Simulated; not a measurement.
# States layer by layer in Ba/Al(111)

The density of states of Ba/Al(111), projected onto the atoms of each layer (PBE, 6 × 6 k-points in the plane). Symbols along the top name the layers, the dashed line is the Fermi level. The brightest or darkest 1 % of values share one colour.

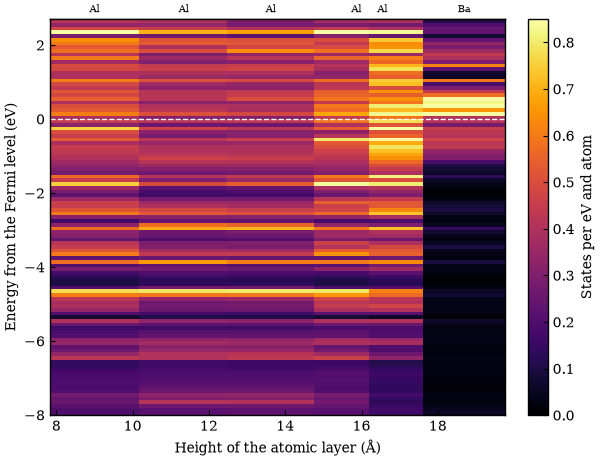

Within 1 eV of the Fermi level the Al layer at 16.5 Å (one atom a cell, where full layers have four) has the most states, 0.69 per eV and atom, and the Al layers at 11.3 and 13.6 Å the fewest, 0.38. There is one Ba atom to 28.4 Å² of surface. Ba sits on the upper face alone, in fcc hollows; whether it would rather sit elsewhere isn't told here. The lower face is bare. Only some of the empty bands were computed, so the map stops below the last of them and may lack states near its top.

Run time: 83 s on 2 threads of Arm Neoverse V1, shared host (relaxation of atoms and DOS, PBE, BaAl16, 17 atoms, k-mesh 6×6×1, cutoff 420 eV).
